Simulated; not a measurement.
**Run report: SnTe, single-point calculation**

- system: SnTe (Fm-3m, 2 atoms in the cell)
- method: DFT r2SCAN + D3(BJ) with three-body term, scalar-relativistic, plane waves, PAW, no spin polarisation

It belongs to a series of runs on one base structure; here: volume × 1.02.

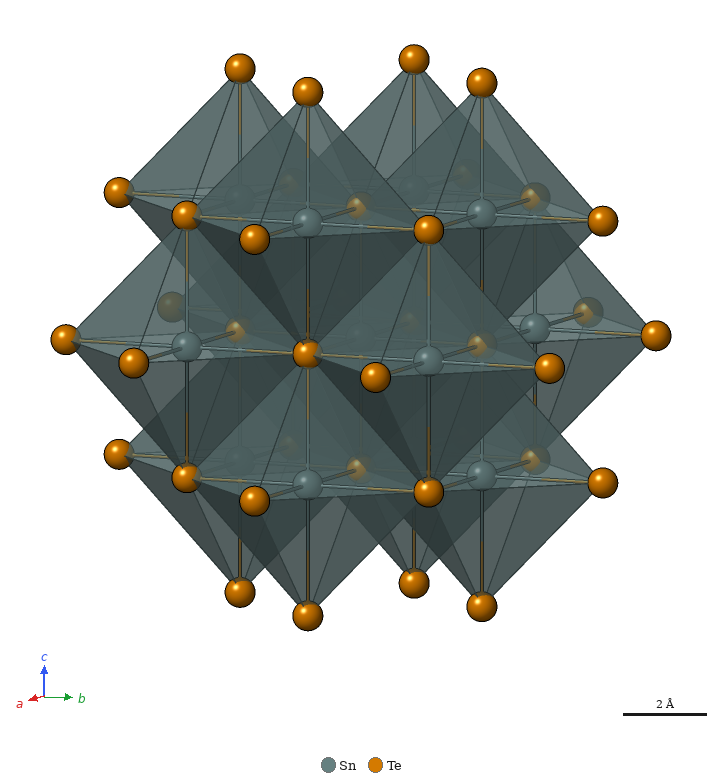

**Figure 1.** The structure as given in the input (polyhedral view of the cell 4 times as large as that of the calculation, set on its symmetry axes, seen slightly off an axis; polyhedra are completed across the faces of the cell). An atom can appear more than once, as a periodic image.

### The input
```yaml
crystal:
  lattice:
    - [0.0, 3.1929688766, 3.1929688766]
    - [3.1929688766, 0.0, 3.1929688766]
    - [3.1929688766, 3.1929688766, 0.0]
  atoms:
    - { symbol: Sn, position: [0.5, 0.5, 0.5] }
    - { symbol: Te, position: [0.0, 0.0, 0.0] }
basis:
  ecutwfc: 500
  ecutrho_ratio: 4
kpoints:
  mp_grid: { grid: [6, 6, 6] }
hamiltonian:
  xc: r2scan
  dispersion: d3bjatm
scf:
  occupations: { method: gaussian, width: 0.05 }
output:
  forces: true
  stress: true
  eigenvalues: true
```

Run on 4 threads of Arm Neoverse V2, 24 GiB of memory available, shared host.

Launched with:
```bash
dft run input.yaml --threads 4 --pin off --max-ram 8192MiB --backend cpu --events-out ev --progress --plain --runs-dir out
```

### The program's output
```
Engine: dft, aarch64-unknown-linux-gnu
Pseudopotentials: kind: paw
Pseudopotential: Sn, paw, valence charge 14, recommended cutoff 500 eV (meta_gga), Sn.paw
Pseudopotential: Te, paw, valence charge 16, recommended cutoff 500 eV (meta_gga), Te.paw
Functional definition: r2SCAN
  parameter k0 = 0.174
  parameter k1 = 0.065
  parameter a1 = 4.9479
  exchange = r2scan_x(k0 = k0, k1 = k1, a1 = a1)
  correlation = r2scan_c
Crystal: 2 atoms, lattice volume = 65.105 Å³
Basis set: ecut = 500 eV, 1639 PW (Γ), exchange–correlation on 144×144×144 points (64 copies of the dense FFT grid, shifted against one another)
Bands: 19, of which v1, the nominal top of the filled ones, is band 15 counted from 1 (14 counted from 0)
Symmetry: 48 space group operations
Space group: Fm-3m (ITA 225), of the structure as read, at distance tolerance 4.0e-5 Å
k-points: 16 of 216
Non-local potential: Sn, projectors of the file, l = 0: 2, l = 1: 2, l = 2: 2, l = 3: 2
Non-local potential: Te, projectors of the file, l = 0: 2, l = 1: 2, l = 2: 2, l = 3: 2
PAW form: soft (Blöchl's): semilocal exchange-correlation on the pseudo side does not see the compensation charge
PAW frozen core: Sn, regenerated for the run's functional (the file was generated under x = pbe(κ = 0.804, μ = 0.2195149727645171), c = pbe(β = 0.06672455060314922))
PAW frozen core: Te, regenerated for the run's functional (the file was generated under x = pbe(κ = 0.804, μ = 0.2195149727645171), c = pbe(β = 0.06672455060314922))
PAW one-centre angular grid: Sn, 590 points (default); XC on 249 of its mesh's 2787 points in the sphere
PAW one-centre angular grid: Te, 590 points (default); XC on 160 Gauss nodes
Initial density: superposition of atomic densities (neutral atoms: chi_scale 0, normalization atom), corrected by the library's trained network
Initial wavefunctions: pseudopotential atomic-orbital guess
Functional: x = r2scan, c = r2scan; τ floored in thin density (d = 2e-4 eV/Å³)
SCF iter   1: F=—  HF=-13034.299499 eV  |F-HF|=—  |Δ(HF+E_count)|=         —  Δρ=3.44e-3  dr2=5.70e-3  dr2_τ=5.67e-4  ethr=1.77e-3  ⟨swp⟩=6.6  Hψ=1627  notcnv=0
preconditioner: auto → none  [insulator: Δε(μ)=0.130 eV  Ē_g=8.982 eV  σ=0.050 eV  W_gap=0.93  n_scr=14 (ndim 8)  ℏωp=14.6 eV  f_vac=0.012  D(μ)=0.15/eV (n_scr^D=0)  ε∞_Penn≈3.6]
SCF iter   2: F=—  HF=-13034.306994 eV  |F-HF|=—  |Δ(HF+E_count)|=   7.50e-3  Δρ=1.26e-3  dr2=7.57e-4  dr2_τ=3.13e-5  ethr=1.90e-5  ⟨swp⟩=2.0  Hψ=656  notcnv=0
SCF iter   3: F=—  HF=-13034.307275 eV  |F-HF|=—  |Δ(HF+E_count)|=   2.80e-4  Δρ=4.18e-4  dr2=5.52e-5  dr2_τ=3.52e-6  ethr=2.52e-6  ⟨swp⟩=2.0  Hψ=533  notcnv=0
SCF iter   4: F=—  HF=-13034.307295 eV  |F-HF|=—  |Δ(HF+E_count)|=   2.02e-5  Δρ=1.03e-4  dr2=2.50e-6  dr2_τ=8.73e-8  ethr=1.84e-7  ⟨swp⟩=2.0  Hψ=464  notcnv=0
iter 5 did not close the SCF: its close was put off for the readings that it lacked (scf_convergence_deferred on its scf_iter line)
SCF iter   5: F=-13034.307298 eV  HF=-13034.307298 eV  |F-HF|=2.64e-8  |Δ(HF+E_count)|=   2.46e-6  Δρ=1.15e-5  dr2=6.27e-8  dr2_τ=1.07e-9  ethr=8.32e-9  ⟨swp⟩=3.0  Hψ=477  notcnv=0
SCF iter   6: F=-13034.307298 eV  HF=-13034.307298 eV  |F-HF|=2.71e-9  |Δ(HF+E_count)|=   3.37e-9  Δρ=4.70e-6  dr2=1.19e-8  dr2_τ=1.28e-10  ethr=2.09e-10  ⟨swp⟩=2.9  Hψ=1176  notcnv=0
SCF 1 converged in 6 iterations: F = -13034.307298 eV  dr2 = 1.19e-8
  greatest PAW one-centre occupation: 0.997 electrons in one spin orbital (limit 2), on the Te atom at site 1 (counted from 0), in its partial waves of l = 2
```

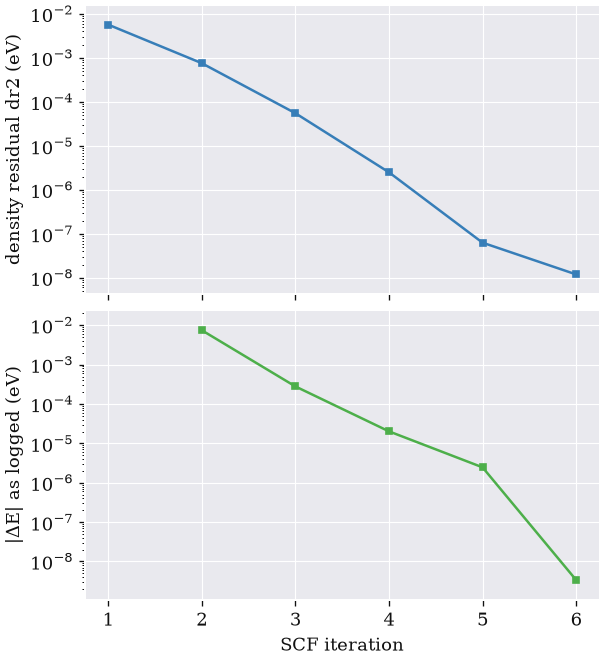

**Figure 2.** Convergence of the self-consistent field: density residual dr2 and size of the energy change against the SCF iteration. The residual falls at every step.

```
SCF converged after 6 iterations
Free energy (F): -13034.307298 eV
Harris-Foulkes:  -13034.307298 eV  (|F-HF|=2.71e-9)
Internal energy: -13034.307204 eV  (E = F + TS)
E sigma→0 (E₀):  -13034.307251 eV
Entropy (-TS):   -0.000094 eV (-0.047 meV/atom)
Fermi energy:    9.207438 eV
--- Per-component energies (eV) ---
  E_band       = -390.291958
  E_kinetic    = 364.638074
  E_local      = -2214.256577  (includes V_loc(G=0)·N_el)
  E_nonlocal   = -343.718632
  E_hartree    = 1377.822247
  E_xc         = -490.591073
  E_vxc        = -216.614238  (∫ρ·V_xc dr)
  E_paw        = -8841.996058  (= ΣΔE_a)
  E_vpaw       = -749.369859  (= ΣTr[D̂ρ^β])
  E_aug_tail   = -0.000038  (compensation charges beyond the density's cutoff)
  E_vtau       = 13.382826  (kinetic-family band-sum trace: ∫τ·v_τ [+ j·A + Jᵃ·Aᵃ] dr)
  E_ewald      = -2886.899991
  E_disp       = -0.325332  (pairwise vdW)
  E_core_change = 1.020175  (= ΣΔE_core)
  E_smearing   = -0.000094  (= −TS)
  E_closure    = 0.000000  (closes the sum)
  Σ components = -13034.307298   (vs F -13034.307298, Δ=0.00e0)
--- Forces (eV/Å), atoms counted from 1 ---
  atom   1  Sn     0.00000000    -0.00000000     0.00000000
  atom   2  Te    -0.00000000     0.00000000    -0.00000000
  max |Σ_I F_I| component: 4.21e-29 eV/Å
--- Stress (GPa, compression-positive) ---
       -0.870041       0.000000      -0.000000
        0.000000      -0.870041       0.000000
        0.000000       0.000000      -0.870041
  P = ⅓ Tr σ = -0.8700 GPa (-8.700 kbar)
--- Band table (eV; the first three rows and the last of 16) ---
  k-point 0: bands = ["-28.8452", "-28.8452", "-28.8398", "-28.8398", "-28.8398", "-13.6710", "-13.6710", "-13.6683", "-13.6683", "-13.6683", "-4.0501", "4.2438", "6.7725", "6.7725", "6.7725", "12.4910", "12.4910", "12.4910", "14.2059"]
  k-point 1: bands = ["-28.8451", "-28.8451", "-28.8397", "-28.8396", "-28.8396", "-13.6724", "-13.6724", "-13.6680", "-13.6670", "-13.6670", "-3.8199", "3.0964", "6.8230", "6.8230", "7.5795", "11.4406", "11.4406", "11.5395", "14.2032"]
  k-point 2: bands = ["-28.8450", "-28.8450", "-28.8395", "-28.8393", "-28.8393", "-13.6754", "-13.6754", "-13.6673", "-13.6638", "-13.6638", "-3.2251", "1.4069", "6.9896", "6.9896", "8.4718", "10.0762", "10.0762", "10.1995", "15.3040"]
  k-point 15: bands = ["-28.8454", "-28.8447", "-28.8397", "-28.8390", "-28.8386", "-13.6844", "-13.6704", "-13.6685", "-13.6624", "-13.6591", "-2.4361", "1.6911", "3.7977", "4.6495", "7.0816", "11.2250", "12.8568", "14.5522", "14.8118"]
```

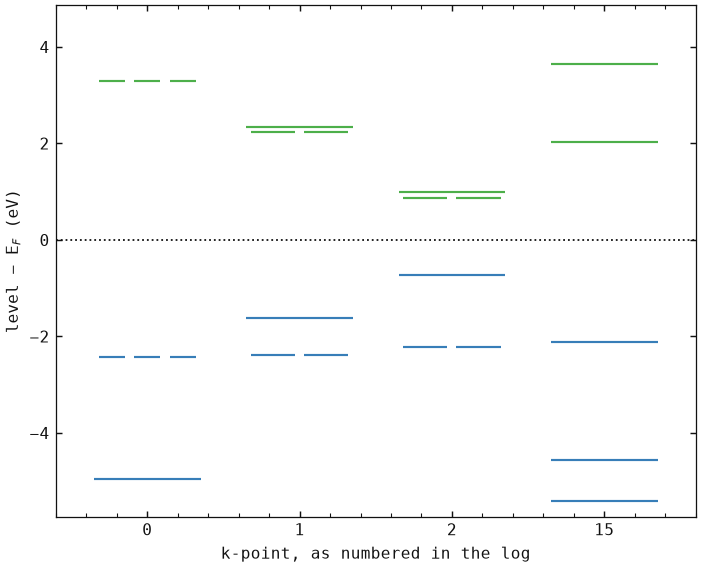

**Figure 3.** Kohn–Sham levels near the Fermi level (dotted) at the few k-points that the log prints; levels within 0.02 eV of each other stand side by side. Among these points the highest filled and lowest empty levels are 1.60 eV apart; the gap on the full mesh, 0.16 eV, has an edge at a point that isn't printed.

### Results in brief

```tsv
quantity	value
outcome	converged
space group (tolerance 0.01 Å)	Fm-3m (225)
electrons treated	30
free energy	−13034.3073 eV
dispersion energy	−0.3253 eV
Fermi energy	9.207 eV
gap on the k-point mesh	0.16 eV
pressure	−0.87 GPa
largest force (length of the vector)	under 0.001 eV/Å
wall time	1.2 s (CPU time 3.9 s)
peak memory	0.53 GiB
```
